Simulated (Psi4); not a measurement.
AlCl$_{3}$: single-point calculation (part 1 of 2)

- system: AlCl$_{3}$
- method: OMP2/6-311+G**, RHF (Psi4 1.11)

A bond length was changed on purpose from its optimised value.

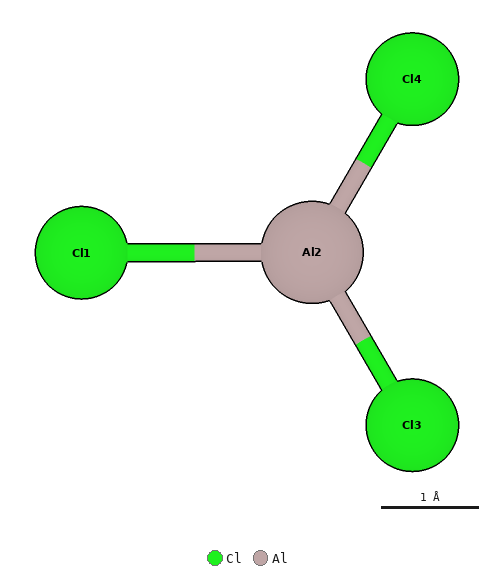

*The structure (ball-and-stick view, seen on its broad side; atoms are numbered from 1 in the order of the input). Sticks mark near contacts.*

Input (calc.py):
```python
import psi4

psi4.set_memory(2200000000)
psi4.set_num_threads(1)
psi4.set_output_file('output.dat', False)

geom = psi4.geometry("""
0 1
Cl    -1.305289    -0.124704     1.985115
Al     0.000010     0.000000    -0.000020
Cl     1.741960    -1.104030    -0.163630
Cl    -0.606920     1.212480    -1.562570
symmetry c1
no_reorient
no_com
""")

psi4.set_options({
    'puream': True,
    'e_convergence': 1e-09,
    'd_convergence': 1e-08,
    'scf_type': 'pk',
    'num_frozen_docc': 20,
})

energy_value = psi4.energy("omp2/6-311+G**")
print('E =', round(energy_value, 9))
```

Launch command:
```bash
python calc.py
```

What the program printed:
```
Psi4 1.11 release

   => Loading Basis Set <=

    Name: 6-311+G**
    Role: ORBITAL
    Keyword: BASIS

         ---------------------------------------------------------
                                   SCF
                              RHF Reference
                        1 Threads,   2098 MiB Core
         ---------------------------------------------------------

  ==> Geometry <==

    Molecular point group: c1
    Full point group: C1

    Geometry (in Angstrom), charge = 0, multiplicity = 1:

       Center              X                  Y                   Z               Mass
    ------------   -----------------  -----------------  -----------------  -----------------
         CL          -1.305289000000    -0.124704000000     1.985115000000    34.968852682000
         AL           0.000010000000     0.000000000000    -0.000020000000    26.981538530000
         CL           1.741960000000    -1.104030000000    -0.163630000000    34.968852682000
         CL          -0.606920000000     1.212480000000    -1.562570000000    34.968852682000

  Running in c1 symmetry.

  Rotational constants: A =      0.07509  B =      0.06181  C =      0.03390 [cm^-1]
  Rotational constants: A =   2251.04538  B =   1852.86977  C =   1016.32070 [MHz]
  Nuclear repulsion =  284.232421928588565

  Charge       = 0
  Multiplicity = 1
  Electrons    = 64
  Nalpha       = 32
  Nbeta        = 32

  ==> Algorithm <==

  SCF Algorithm Type is PK.
  DIIS enabled.
  MOM disabled.
  Fractional occupation disabled.
  Guess Type is SAD.
  Energy threshold   = 1.00e-09
  Density threshold  = 1.00e-08
  Integral threshold = 1.00e-12

  ==> Primary Basis <==

  Basis Set: 6-311+G**
    Blend: 6-311+G**
    Number of shells: 56
    Number of basis functions: 120
    Number of Cartesian functions: 124
    Spherical Harmonics?: true
    Max angular momentum: 2

  ==> Integral Setup <==

  Using in-core PK algorithm.
   Calculation information:
      Number of atoms:                   4
      Number of AO shells:              56
      Number of primitives:            103
      Number of atomic orbitals:       124
      Number of basis functions:       120

      Integral cutoff                 1.00e-12
      Number of threads:                 1

  Performing in-core PK
  Using 52714860 doubles for integral storage.
  We computed 858848 shell quartets total.
  Whereas there are 1274406 unique shell quartets.

  ==> DiskJK: Disk-Based J/K Matrices <==

    J tasked:                  Yes
    K tasked:                  Yes
    wK tasked:                  No
    Memory [MiB]:             1573
    Schwarz Cutoff:          1E-12

  Minimum eigenvalue in the overlap matrix is 8.9460680202E-04.
  Reciprocal condition number of the overlap matrix is 1.3575222187E-04.
    Using symmetric orthogonalization.

  ==> Pre-Iterations <==

  SCF Guess: Superposition of Atomic Densities via on-the-fly atomic UHF (no occupation information).

   -------------------------
    Irrep   Nso     Nmo
   -------------------------
     A        120     120
   -------------------------
    Total     120     120
   -------------------------

  ==> Iterations <==

                        Total Energy        Delta E     RMS |[F,P]|

   @RHF iter SAD: -1619.96453838248567   -1.61996e+03   0.00000e+00
   @RHF iter   1: -1620.59787008826925   -6.33332e-01   2.67612e-03 DIIS/ADIIS
   @RHF iter   2: -1620.64077507412253   -4.29050e-02   1.20030e-03 DIIS/ADIIS
   @RHF iter   3: -1620.64990517890374   -9.13010e-03   1.33266e-04 DIIS/ADIIS
   @RHF iter   4: -1620.65018090345825   -2.75725e-04   4.90131e-05 DIIS
   @RHF iter   5: -1620.65023418947862   -5.32860e-05   1.14533e-05 DIIS
   @RHF iter   6: -1620.65023763608588   -3.44661e-06   2.37530e-06 DIIS
   @RHF iter   7: -1620.65023776934117   -1.33255e-07   5.72294e-07 DIIS
   @RHF iter   8: -1620.65023777842271   -9.08153e-09   2.01849e-07 DIIS
   @RHF iter   9: -1620.65023777947090   -1.04819e-09   5.08317e-08 DIIS
   @RHF iter  10: -1620.65023777953638   -6.54836e-11   1.16297e-08 DIIS
   @RHF iter  11: -1620.65023777953820   -1.81899e-12   3.01342e-09 DIIS
  Energy and wave function converged.

  ==> Post-Iterations <==

    Orbital Energies [Eh]
    ---------------------

    Doubly Occupied:

       1A   -104.860858     2A   -104.860858     3A   -104.831277
       4A    -58.623185     5A    -10.588285     6A    -10.588277
       7A    -10.555000     8A     -8.056015     9A     -8.056014
      10A     -8.054119    11A     -8.054118    12A     -8.053921
      13A     -8.053921    14A     -8.022542    15A     -8.020928
      16A     -8.020799    17A     -5.024739    18A     -3.341895
      19A     -3.340927    20A     -3.339421    21A     -1.127894
      22A     -1.113646    23A     -1.063307    24A     -0.624240
      25A     -0.557402    26A     -0.533713    27A     -0.518505
      28A     -0.499095    29A     -0.493331    30A     -0.489841
      31A     -0.461946    32A     -0.457407

    Virtual:

      33A      0.011888    34A      0.031870    35A      0.066282
      36A      0.067555    37A      0.070835    38A      0.090315
      39A      0.118677    40A      0.119200    41A      0.127480
      42A      0.134808    43A      0.140436    44A      0.164406
      45A      0.168216    46A      0.173804    47A      0.180922
      48A      0.190619    49A      0.190930    50A      0.195532
      51A      0.255084    52A      0.274762    53A      0.277153
      54A      0.299498    55A      0.320404    56A      0.393982
      57A      0.505418    58A      0.507286    59A      0.528610
      60A      0.530019    61A      0.558092    62A      0.603596
      63A      0.617126    64A      0.627566    65A      0.634117
      66A      0.661447    67A      0.662135    68A      0.679872
      69A      0.752746    70A      0.763224    71A      0.873509
      72A      0.946883    73A      0.947678    74A      1.113178
      75A      1.115626    76A      1.117507    77A      1.122039
      78A      1.133030    79A      1.140972    80A      1.156196
      81A      1.167497    82A      1.169277    83A      1.189329
      84A      1.197786    85A      1.205902    86A      1.232368
      87A      1.285818    88A      1.302875    89A      1.429301
      90A      1.535798    91A      1.602660    92A      2.587578
      93A      2.602138    94A      2.613919    95A      2.614683
      96A      2.644384    97A      2.645076    98A      2.646566
      99A      2.752145   100A      2.771958   101A      4.675516
     102A      8.602444   103A      8.695770   104A      8.769658
     105A     10.360822   106A     10.385179   107A     10.398380
     108A     26.646654   109A     26.657388   110A     26.717212
     111A     26.720874   112A     26.752174   113A     26.777050
     114A     26.820250   115A     27.097603   116A     27.154774
     117A    122.780912   118A    219.216376   119A    219.245322
     120A    219.253266

    Final Occupation by Irrep:
              A
    DOCC [    32 ]
    NA   [    32 ]
    NB   [    32 ]

  @RHF Final Energy: -1620.65023777953820

   => Energetics <=

    Nuclear Repulsion Energy =            284.2324219285885647
    One-Electron Energy =               -2809.1904748358151664
    Two-Electron Energy =                 904.3078151276881727
    Total Energy =                      -1620.6502377795382017

Computation Completed

Properties will be evaluated at   0.000000,   0.000000,   0.000000 [a0]

Properties computed using the SCF density matrix

 Multipole Moments:

 ------------------------------------------------------------------------------------
     Multipole            Electronic (a.u.)      Nuclear  (a.u.)        Total (a.u.)
 ------------------------------------------------------------------------------------

 L = 1.  Multiply by 2.5417464519 to convert [e a0] to [Debye]
 Dipole X            :          5.8125560           -5.4690620            0.3434939
 Dipole Y            :          0.5549728           -0.5221653            0.0328075
 Dipole Z            :         -8.8396456            8.3172421           -0.5224035
 Magnitude           :                                                    0.6260749

 ------------------------------------------------------------------------------------

	total time  =          3 seconds =       0.05 minutes
  Constructing Basis Sets for DFOCC...

   => Loading Basis Set <=

    Name: (6-311+G** AUX)
    Role: JKFIT
    Keyword: DF_BASIS_SCF

   => Loading Basis Set <=

    Name: (6-311+G** AUX)
    Role: RIFIT
    Keyword: DF_BASIS_CC

  Module DFOCC Options:
  ----------------------------------------------------------------------------
  ACTIVE                        => (empty)
  BASIS_RELATIVISTIC            => (empty)
  BENCH                         => (empty)
  CC_DIIS_MAX_VECS              => (empty)
  CC_DIIS_MIN_VECS              => (empty)
  CC_LAMBDA                     => (empty)
  CC_MAXITER                    => (empty)
  CC_TYPE                       => (empty)
  CHOLESKY                      => FALSE           !
  CHOLESKY_TOLERANCE            => (empty)
  CI_TYPE                       => (empty)
  COMPUT_S2                     => (empty)
  CUBEPROP_BASIS_FUNCTIONS      => (empty)
  CUBEPROP_FILEPATH             => (empty)
  CUBEPROP_ISOCONTOUR_THRESHOLD => (empty)
  CUBEPROP_ORBITALS             => (empty)
  CUBEPROP_TASKS                => (empty)
  CUBIC_BASIS_TOLERANCE         => (empty)
  CUBIC_BLOCK_MAX_POINTS        => (empty)
  CUBIC_GRID_OVERAGE            => (empty)
  CUBIC_GRID_SPACING            => (empty)
  CUTOFF                        => (empty)
  DDX                           => (empty)
  DEBUG                         => (empty)
  DERTYPE                       => (empty)
  DF_BASIS_CC                   => (empty)
  DIE_IF_NOT_CONVERGED          => (empty)
  DKH_ORDER                     => (empty)
  DOCC                          => (empty)
  DO_DIIS                       => (empty)
  DO_LEVEL_SHIFT                => (empty)
  DO_SCS                        => FALSE           !
  DO_SOS                        => FALSE           !
  E3_SCALE                      => (empty)
  EKT_IP                        => (empty)
  EXTERNAL_POTENTIAL_SYMMETRY   => (empty)
  E_CONVERGENCE                 => 1e-09           !
  FREEZE_CORE                   => (empty)
  FREEZE_CORE_POLICY            => (empty)
  FROZEN_DOCC                   => (empty)
  FROZEN_UOCC                   => (empty)
  HESS_TYPE                     => (empty)
  INTEGRAL_CUTOFF               => (empty)
  INTEGRAL_PACKAGE              => (empty)
  LEVEL_SHIFT                   => (empty)
  LINEQ_SOLVER                  => (empty)
  LITERAL_CFOUR                 => (empty)
```

Run time: the Psi4 run behind this (4 atoms in its input) took 58 s of wall time on one thread of Intel Xeon at 2.6 GHz (Ice Lake). The host was shared, so the time is rough.
